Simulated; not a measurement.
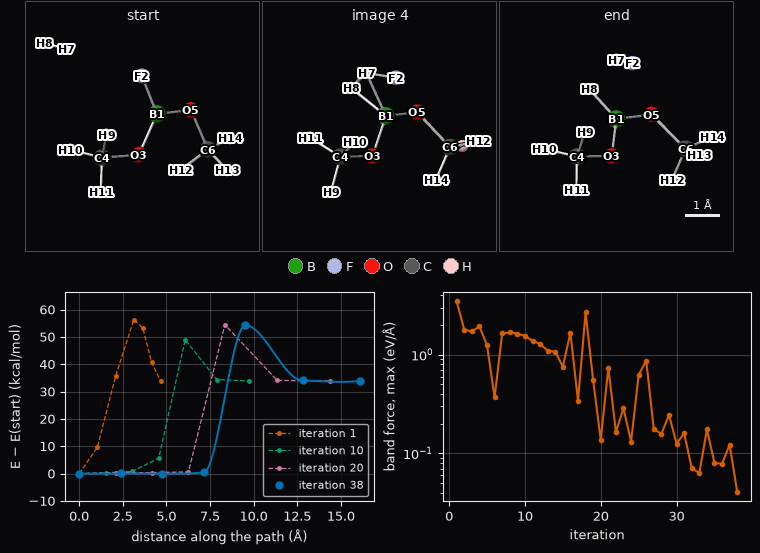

A search for the minimum-energy path of C2H8BFO2, made up of C2H6BFO2 and H2 by the nudged elastic band. Images are numbered from 0 (start) to 6 (end). The plot follows the band through its iterations. The picture is a ball-and-stick view, seen at a tilt.

All numbers below come from an electronic-structure code, RKS revPBE-D4/6-31G*. Settings: 5 movable images; climbing image; force threshold 0.05 eV/Å; iteration limit 60; starting path through a guess of the saddle point.

**Judge this run.**

The result is final at these settings. The band converged in 38 iterations. The largest component of the band force went from 3.5 to 0.041 eV/Å. The climbing image converged on the top of the path. Its vibrational analysis gives one imaginary mode (1000i cm⁻¹), as a transition state must have. The first iteration put the highest image at 56.4 kcal/mol. The energy climbs by 54.3 kcal/mol to image 4 and then falls by 20.4 kcal/mol, so the end point sits at +33.9 kcal/mol.

Limits of the set-up: the start holds two separate molecules, 2.5 Å apart at their closest, whose relative position is a soft coordinate.

Wall-clock times: revPBE-D4/6-31G* vibrational analysis, 42 s; revPBE-D4/6-31G* path search (14 atoms), 2.6 min. They ran on 2 threads of AMD EPYC 9R45 (Zen 5). The times give a sense of scale, and aren't a controlled comparison. The hosts were shared, so the times are rough. The program was a development build.
